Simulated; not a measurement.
## SiH2Cl2: geometry relaxation

- system: SiH2Cl2
- method: RKS PBE/def2-SVP

The input holds or restrains some coordinates. It belongs to a series of runs on one base structure; here: pulled along the bonds that form and break, towards end B. Figures and captions count atoms from 1; the log counts them from 0 in places.

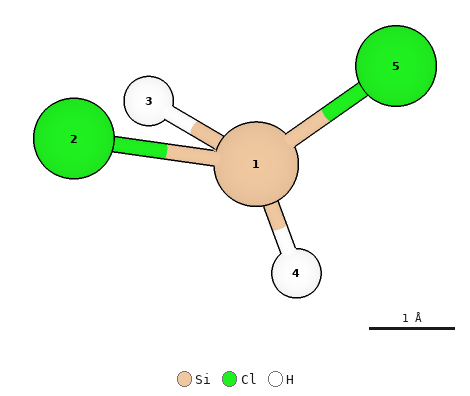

*The input geometry (ball-and-stick view, seen at an oblique angle; atoms are numbered from 1 in the order of the input).*

Bond lengths as drawn: Cl–Si 2.13 to 2.33 Å and H–Si 1.46 to 1.66 Å.

Summary:

| quantity | value |
| --- | --- |
| outcome | converged under the restraints of the input |
| total energy | −32930.3851 eV |
| mean-field energy | −32930.3851 eV |
| largest force (length of the vector) at the end, held atoms and coordinates included | 0.953 eV/Å |
| hardware | 1 thread of Intel Xeon (Granite Rapids), 32 GiB of memory available, shared host |
| wall time | 8.1 s |
| peak memory | 0.12 GiB |

Input file:
```yaml
crystal:
  periodic: [false, false, false]
  atoms:
    - { symbol: Si, position_ang: [0.0, 0.0, 0.0] }
    - { symbol: Cl, position_ang: [1.2713, 0.0, 1.9526] }
    - { symbol: H, position_ang: [1.6559, 0.0, 0.1178] }
    - { symbol: H, position_ang: [-0.6877, 1.1914, -0.4862] }
    - { symbol: Cl, position_ang: [-1.0032, -1.7381, -0.7093] }
basis:
  gaussian: { orbitals: def2-SVP }
hamiltonian:
  xc: pbe
relax:
  f_tol: 0.15
  max_steps: 25
  restrain:
    - { distance: [1, 2], at: 1.37, k: 30.0 }
    - { distance: [0, 1], at: 3.33, k: 30.0 }
    - { distance: [0, 2], at: 2.66, k: 30.0 }
```

Command:
```bash
dft run input.yaml --threads 1 --pin off --max-ram 2048MiB --backend cpu --events-out ev --progress --plain --runs-dir out
```

The program's output:
```
The last accepted step is kept in [file] (removed where the run ends without a failure and the disk answers)
Engine: dft, x86_64-unknown-linux-gnu
Functional definition: PBE
  parameter kappa = 0.804
  parameter beta = 0.06672455060314922
  exchange = pbe_x(kappa = kappa, mu = beta*pi^2/3)
  correlation = pbe_c(beta = beta)
702 factors; their error is unknown
mean field evaluation 1: about -32929.6237 eV, gradient 1.6e1 eV
mean field evaluation 2: about -32926.8145 eV, gradient 3.3e1 eV
mean field evaluation 4: about -32930.4968 eV, gradient 1.5e0 eV
mean field evaluation 8: about -32930.5055 eV, gradient 4.3e-2 eV
mean field evaluation 16: about -32930.4489 eV, gradient 1.3e-5 eV
mean field -32930.44889107 eV, -1210.1716756867 hartree, gradient 1.3e-5 eV, S^2 0.000000; 0 other end points of the search recorded, 0 dependent functions left out
the calculation of the forces begins
reference -32930.44891775 eV, -1210.1716766673 hartree; 25, 25 occupied and 39, 39 virtual orbitals, 702 factors
relax step   1: F+E_penalty+E_count = -32930.44889107 eV  Δ(F+E_penalty+E_count) = +0.000e0 eV  max|allowed force component| = 4.064e0 eV/Å  E_restraint = 33.81823442 eV  max|allowed force component, restraints' pulls added| = 4.223e1 eV/Å  Δτ_max = 0.0000 Å  (25 SCF iters, accepted)
  distance Cl 1 - H 2 = 1.8747 Å
  distance Si 0 - Cl 1 = 2.3300 Å
  distance Si 0 - H 2 = 1.6601 Å
these checks for a lower state are left out or cut short: starts, cluster_reference, orbital_swaps, neighbouring_geometries, increment
702 factors; their error is unknown
mean field -32929.09175510 eV, -1210.1218018600 hartree, gradient 6.3e-6 eV, S^2 0.000000; 0 other end points of the search recorded, 0 dependent functions left out
the calculation of the forces begins
reference -32929.09178186 eV, -1210.1218028434 hartree; 25, 25 occupied and 39, 39 virtual orbitals, 702 factors
relax step   2: F+E_penalty+E_count = -32929.09175510 eV  Δ(F+E_penalty+E_count) = +1.357e0 eV  max|allowed force component| = 6.599e0 eV/Å  E_restraint = 19.48491058 eV  max|allowed force component, restraints' pulls added| = 2.800e1 eV/Å  Δτ_max = 0.1917 Å  (35 SCF iters, accepted)
  distance Cl 1 - H 2 = 1.8308 Å
  distance Si 0 - Cl 1 = 2.5805 Å
  distance Si 0 - H 2 = 1.9356 Å
these checks for a lower state are left out or cut short: starts, cluster_reference, orbital_swaps, neighbouring_geometries, increment
702 factors; their error is unknown
mean field evaluation 32: about -32927.8351 eV, gradient 2.6e-5 eV
mean field -32927.83506977 eV, -1210.0756195258 hartree, gradient 2.6e-5 eV, S^2 0.000000; 0 other end points of the search recorded, 0 dependent functions left out
the calculation of the forces begins
reference -32927.83509686 eV, -1210.0756205213 hartree; 25, 25 occupied and 39, 39 virtual orbitals, 702 factors
relax step   3: F+E_penalty+E_count = -32927.83506977 eV  Δ(F+E_penalty+E_count) = +1.257e0 eV  max|allowed force component| = 7.514e0 eV/Å  E_restraint = 8.48191418 eV  max|allowed force component, restraints' pulls added| = 1.466e1 eV/Å  Δτ_max = 0.1948 Å  (34 SCF iters, accepted)
  distance Cl 1 - H 2 = 1.7196 Å
  distance Si 0 - Cl 1 = 2.8441 Å
  distance Si 0 - H 2 = 2.2049 Å
these checks for a lower state are left out or cut short: starts, cluster_reference, orbital_swaps, neighbouring_geometries, increment
702 factors; their error is unknown
mean field -32927.99395328 eV, -1210.0814583871 hartree, gradient 1.7e-5 eV, S^2 0.000000; 0 other end points of the search recorded, 0 dependent functions left out
the calculation of the forces begins
reference -32927.99398101 eV, -1210.0814594063 hartree; 25, 25 occupied and 39, 39 virtual orbitals, 702 factors
relax step   4: F+E_penalty+E_count = -32927.99395328 eV  Δ(F+E_penalty+E_count) = -1.589e-1 eV  max|allowed force component| = 6.669e0 eV/Å  E_restraint = 1.63790952 eV  max|allowed force component, restraints' pulls added| = 8.819e0 eV/Å  Δτ_max = 0.1949 Å  (34 SCF iters, accepted)
  distance Cl 1 - H 2 = 1.5309 Å
  distance Si 0 - Cl 1 = 3.1124 Å
  distance Si 0 - H 2 = 2.4705 Å
these checks for a lower state are left out or cut short: starts, cluster_reference, orbital_swaps, neighbouring_geometries, increment
702 factors; their error is unknown
mean field -32929.41377915 eV, -1210.1336360255 hartree, gradient 1.3e-5 eV, S^2 0.000000; 0 other end points of the search recorded, 0 dependent functions left out
the calculation of the forces begins
reference -32929.41380834 eV, -1210.1336370980 hartree; 25, 25 occupied and 39, 39 virtual orbitals, 702 factors
relax step   5: F+E_penalty+E_count = -32929.41377915 eV  Δ(F+E_penalty+E_count) = -1.420e0 eV  max|allowed force component| = 3.619e0 eV/Å  E_restraint = 0.02568113 eV  max|allowed force component, restraints' pulls added| = 2.655e0 eV/Å  Δτ_max = 0.1946 Å  (33 SCF iters, accepted)
  distance Cl 1 - H 2 = 1.3522 Å
  distance Si 0 - Cl 1 = 3.2944 Å
  distance Si 0 - H 2 = 2.6485 Å
these checks for a lower state are left out or cut short: starts, cluster_reference, orbital_swaps, neighbouring_geometries, increment
702 factors; their error is unknown
mean field -32930.13466445 eV, -1210.1601280716 hartree, gradient 7.7e-6 eV, S^2 0.000000; 0 other end points of the search recorded, 0 dependent functions left out
the calculation of the forces begins
reference -32930.13469306 eV, -1210.1601291228 hartree; 25, 25 occupied and 39, 39 virtual orbitals, 702 factors
relax step   6: F+E_penalty+E_count = -32930.13466445 eV  Δ(F+E_penalty+E_count) = -7.209e-1 eV  max|allowed force component| = 1.900e0 eV/Å  E_restraint = 0.00557642 eV  max|allowed force component, restraints' pulls added| = 1.915e0 eV/Å  Δτ_max = 0.2000 Å  (31 SCF iters, accepted)
  distance Cl 1 - H 2 = 1.3561 Å
  distance Si 0 - Cl 1 = 3.3192 Å
  distance Si 0 - H 2 = 2.6678 Å
these checks for a lower state are left out or cut short: starts, cluster_reference, orbital_swaps, neighbouring_geometries, increment
702 factors; their error is unknown
mean field evaluation 64: about -32930.3569 eV, gradient 9.6e-6 eV
mean field -32930.35687394 eV, -1210.1682941198 hartree, gradient 9.6e-6 eV, S^2 0.000000; 0 other end points of the search recorded, 0 dependent functions left out
the calculation of the forces begins
reference -32930.35690232 eV, -1210.1682951628 hartree; 25, 25 occupied and 39, 39 virtual orbitals, 702 factors
relax step   7: F+E_penalty+E_count = -32930.35687394 eV  Δ(F+E_penalty+E_count) = -2.222e-1 eV  max|allowed force component| = 1.277e0 eV/Å  E_restraint = 0.00426115 eV  max|allowed force component, restraints' pulls added| = 8.432e-1 eV/Å  Δτ_max = 0.1726 Å  (27 SCF iters, accepted)
  distance Cl 1 - H 2 = 1.3595 Å
  distance Si 0 - Cl 1 = 3.3247 Å
  distance Si 0 - H 2 = 2.6721 Å
these checks for a lower state are left out or cut short: starts, cluster_reference, orbital_swaps, neighbouring_geometries, increment
702 factors; their error is unknown
mean field -32930.37998217 eV, -1210.1691433316 hartree, gradient 1.3e-5 eV, S^2 0.000000; 0 other end points of the search recorded, 0 dependent functions left out
the calculation of the forces begins
reference -32930.38001093 eV, -1210.1691443883 hartree; 25, 25 occupied and 39, 39 virtual orbitals, 702 factors
relax step   8: F+E_penalty+E_count = -32930.37998217 eV  Δ(F+E_penalty+E_count) = -2.311e-2 eV  max|allowed force component| = 8.909e-1 eV/Å  E_restraint = 0.01237737 eV  max|allowed force component, restraints' pulls added| = 2.727e-1 eV/Å  Δτ_max = 0.1227 Å  (26 SCF iters, accepted)
  distance Cl 1 - H 2 = 1.3421 Å
  distance Si 0 - Cl 1 = 3.3242 Å
  distance Si 0 - H 2 = 2.6636 Å
these checks for a lower state are left out or cut short: starts, cluster_reference, orbital_swaps, neighbouring_geometries, increment
702 factors; their error is unknown
mean field -32930.38505217 eV, -1210.1693296506 hartree, gradient 2.4e-5 eV, S^2 0.000000; 0 other end points of the search recorded, 0 dependent functions left out
the calculation of the forces begins
reference -32930.38508064 eV, -1210.1693306969 hartree; 25, 25 occupied and 39, 39 virtual orbitals, 702 factors
relax step   9: F+E_penalty+E_count = -32930.38505217 eV  Δ(F+E_penalty+E_count) = -5.070e-3 eV  max|allowed force component| = 9.309e-1 eV/Å  E_restraint = 0.01211683 eV  max|allowed force component, restraints' pulls added| = 8.898e-2 eV/Å  Δτ_max = 0.0760 Å  (26 SCF iters, accepted)
  distance Cl 1 - H 2 = 1.3420 Å
  distance Si 0 - Cl 1 = 3.3252 Å
  distance Si 0 - H 2 = 2.6596 Å
```

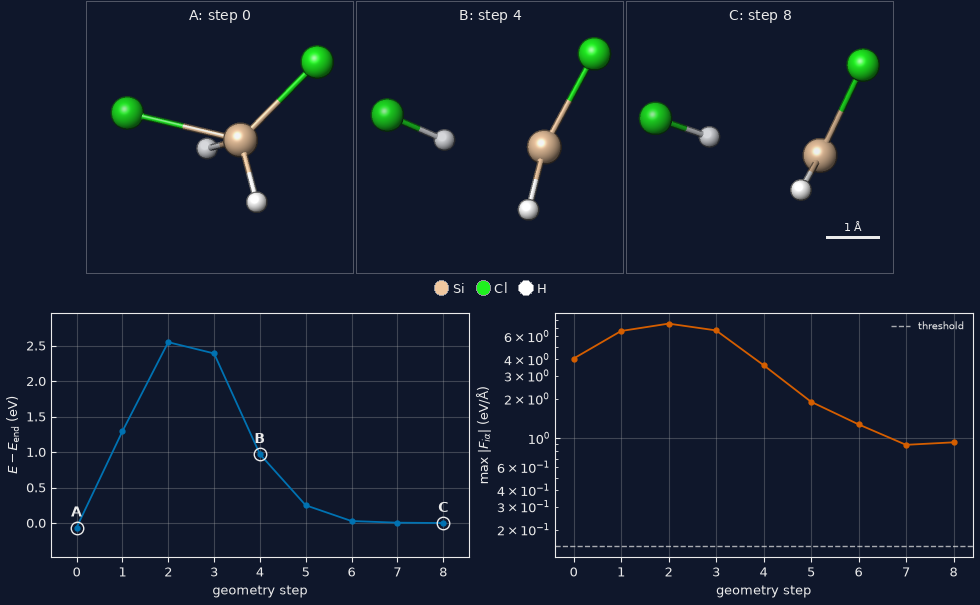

*Frames of the restrained relaxation (ball-and-stick view, seen at a tilt) above the curves, on which the letters mark them (the first geometry is step 0 here and step 1 in the log).*

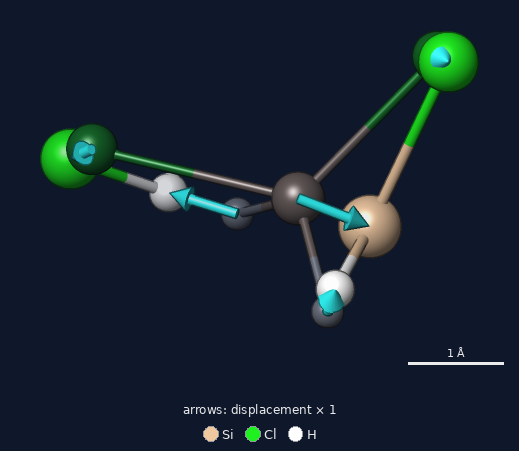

*Start (faint) and end (solid) with the displacements as teal arrows, at true length (ball-and-stick view, seen at a tilt). The two geometries are laid on each other by the best rigid fit.*

The energy rises by 0.064 eV in 8 geometry steps. Largest force component: 4.1 eV/Å at the start, 0.93 eV/Å at the end. The largest move after the best rigid fit is that of Si1, 0.83 Å. By element the largest moves are Si 0.83 Å, H 0.79 Å, Cl 0.38 Å. Among the contacts that change: Si1–H3 1.660 → 2.660 Å, Si1–Cl2 2.330 → 3.325 Å, Cl2–H3 1.875 → 1.342 Å, Si1–H4 1.459 → 1.549 Å. New bonds form: Cl2–H3 (1.87 → 1.34 Å). Bonds break: Si1–Cl2 (2.33 → 3.33 Å), Si1–H3 (1.66 → 2.66 Å). Among the angles that change: H4–Si1–Cl5 109.5° → 94.9°. (Atoms are counted from 1 in the order of the input.)

```
702 factors; their error is unknown
mean field -32930.38505217 eV, -1210.1693296506 hartree, gradient 2.4e-5 eV, S^2 0.000000; 1 other end points of the search recorded, 0 dependent functions left out
the calculation of the forces begins
reference -32930.38508064 eV, -1210.1693306969 hartree; 25, 25 occupied and 39, 39 virtual orbitals, 702 factors
Total energy: -32930.38508064 eV, -1210.1693306969 hartree
Atom 0 at    -0.061073     0.010108    -0.824645 Å, force    -0.005341     0.031356     0.171255 eV/Å
Atom 1 at     1.678857     0.098982     2.007653 Å, force     0.178860    -0.096367    -0.930901 eV/Å
Atom 2 at     2.089346    -0.053395     0.739110 Å, force    -0.269511     0.096524     0.792956 eV/Å
Atom 3 at    -1.114387     1.040677    -0.345768 Å, force     0.080301     0.037650    -0.012844 eV/Å
Atom 4 at    -1.356443    -1.643072    -0.701450 Å, force     0.015690    -0.069162    -0.020466 eV/Å
Dipole moment:     0.190526     0.144833    -0.132319 e Å
```

Trajectory as extended XYZ (Å, eV, eV/Å), 9 frames, from step=1 to step=9:
```
5
Properties=species:S:1:pos:R:3:forces:R:3 step=1 energy=-32930.44889
Si    0.0000    0.0000    0.0000    4.0638  -1.4279  -0.0100
Cl    1.2713    0.0000    1.9526   -1.7954   0.0467   1.5396
H     1.6559    0.0000    0.1178   -1.8155  -0.0800  -2.7016
H    -0.6877    1.1914   -0.4862   -0.7265   0.6269   0.4172
Cl   -1.0032   -1.7381   -0.7093    0.2736   0.8343   0.7548
5
Properties=species:S:1:pos:R:3:forces:R:3 step=2 energy=-32929.09176
Si   -0.1572   -0.0098   -0.1093    6.5994  -1.6227   0.7334
Cl    1.3507    0.0003    1.9847   -1.3116   0.0539   0.6542
H     1.7536   -0.0007    0.1988   -2.5768  -0.0707  -1.6244
H    -0.7013    1.2070   -0.4894   -1.8554   2.0770  -0.0057
Cl   -1.0095   -1.7435   -0.7099   -0.8556  -0.4374   0.2425
5
Properties=species:S:1:pos:R:3:forces:R:3 step=3 energy=-32927.83507
Si   -0.2988   -0.0258   -0.2422    7.5139  -0.7272   0.5593
Cl    1.4524    0.0020    1.9986   -0.1019   0.0790  -0.2909
H     1.8326    0.0006    0.3216   -2.2117  -0.0880   0.2412
H    -0.7243    1.2335   -0.4913   -2.8644   3.1841  -0.1327
Cl   -1.0256   -1.7570   -0.7118   -2.3358  -2.4479  -0.3769
5
Properties=species:S:1:pos:R:3:forces:R:3 step=4 energy=-32927.99395
Si   -0.3883   -0.0252   -0.4093    6.6690  -0.5802   0.1080
Cl    1.5845    0.0070    1.9977    0.7580   0.0803  -1.6530
H     1.9080    0.0026    0.5013   -1.4278  -0.0700   2.0038
H    -0.7837    1.2888   -0.4901   -3.3012   2.9557  -0.0588
Cl   -1.0842   -1.8199   -0.7246   -2.6980  -2.3858  -0.4000
5
Properties=species:S:1:pos:R:3:forces:R:3 step=5 energy=-32929.41378
Si   -0.3388   -0.0303   -0.5846    3.6188   0.2512  -0.4406
Cl    1.7040    0.0112    1.9998    0.2528   0.0448  -0.7357
H     1.9892   -0.0026    0.6781   -0.4477  -0.0407   0.8079
H    -0.9259    1.3717   -0.4850   -1.8826   0.0778   0.2501
Cl   -1.1922   -1.8968   -0.7334   -1.5414  -0.3332   0.1183
5
Properties=species:S:1:pos:R:3:forces:R:3 step=6 energy=-32930.13466
Si   -0.1998    0.0041   -0.6974    1.9002   0.0988  -0.3481
Cl    1.7052    0.0170    2.0208    0.2551  -0.0045  -1.0533
H     2.0641   -0.0240    0.7137   -0.4204   0.0173   0.9975
H    -1.0688    1.2332   -0.4659   -0.9887  -0.1053   0.2488
Cl   -1.2644   -1.7770   -0.6963   -0.7462  -0.0063   0.1551
5
Properties=species:S:1:pos:R:3:forces:R:3 step=7 energy=-32930.35687
Si   -0.0837    0.0437   -0.7989    0.1851  -0.4523   0.0274
Cl    1.6798    0.0339    2.0196    0.3114  -0.0376  -1.2771
H     2.1062   -0.0319    0.7304   -0.4246   0.0518   1.1495
H    -1.1374    1.0837   -0.4133   -0.2275   0.1203   0.1122
Cl   -1.3286   -1.6762   -0.6629    0.1556   0.3177  -0.0120
5
Properties=species:S:1:pos:R:3:forces:R:3 step=8 energy=-32930.37998
Si   -0.0835    0.0024   -0.7649    0.1929  -0.2617  -0.0212
Cl    1.7271    0.1471    2.0192    0.1622  -0.1559  -0.8909
H     2.1045   -0.0826    0.7519   -0.2716   0.1558   0.7884
H    -1.1264    1.0524   -0.3633   -0.1620   0.1073   0.0910
Cl   -1.3854   -1.6660   -0.7679    0.0784   0.1544   0.0328
5
Properties=species:S:1:pos:R:3:forces:R:3 step=9 energy=-32930.38505
Si   -0.0611    0.0101   -0.8246   -0.0053   0.0314   0.1713
Cl    1.6789    0.0990    2.0077    0.1789  -0.0964  -0.9309
H     2.0893   -0.0534    0.7391   -0.2695   0.0965   0.7930
H    -1.1144    1.0407   -0.3458    0.0803   0.0377  -0.0128
Cl   -1.3564   -1.6431   -0.7015    0.0157  -0.0692  -0.0205
```
